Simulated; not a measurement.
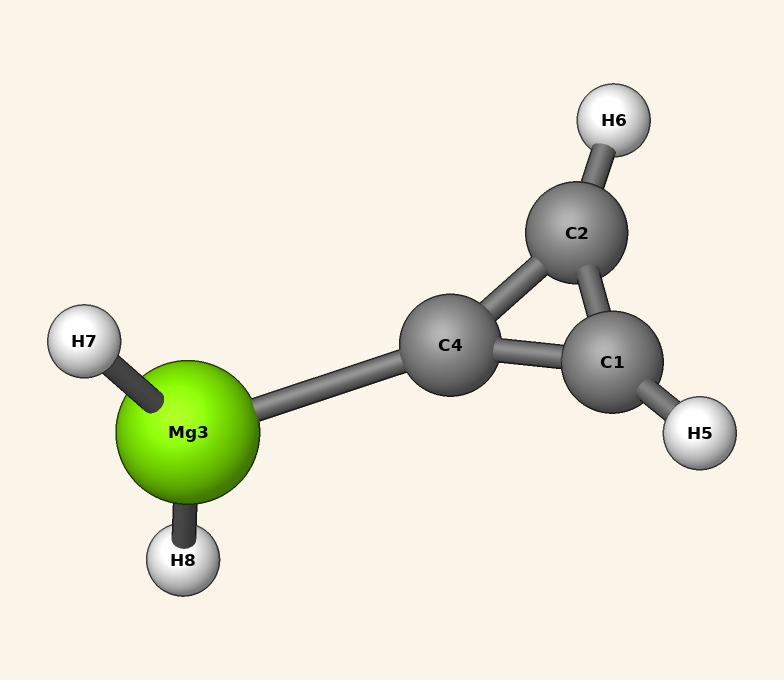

The questions are on Mulliken charges. Computed geometry: PBE0-D4/def2-TZVP optimisation. No frequency run is at hand to confirm it as a minimum. Properties computed with RKS PBE0-D4/def2-TZVP.

Question: Which atom carries the highest charge (most positive or least negative)?

Answer: Mg3 (0.24 e).

Question: And the lowest?

Answer: C4, H7, H8 (−0.22 e).

Give the Mulliken charges atom by atom.

```
atom  value (e)
  C1       0.01
  C2       0.01
 Mg3       0.24
  C4      −0.22
  H5       0.20
  H6       0.20
  H7      −0.22
  H8      −0.22
```

Mulliken values depend strongly on the basis set and can even reverse the polarity of a bond.

Cost: the PBE0-D4/def2-TZVP run behind this (8 atoms in its input) took 13 s on 2 threads of Arm Neoverse V2. The host was shared, and the program was a development build.
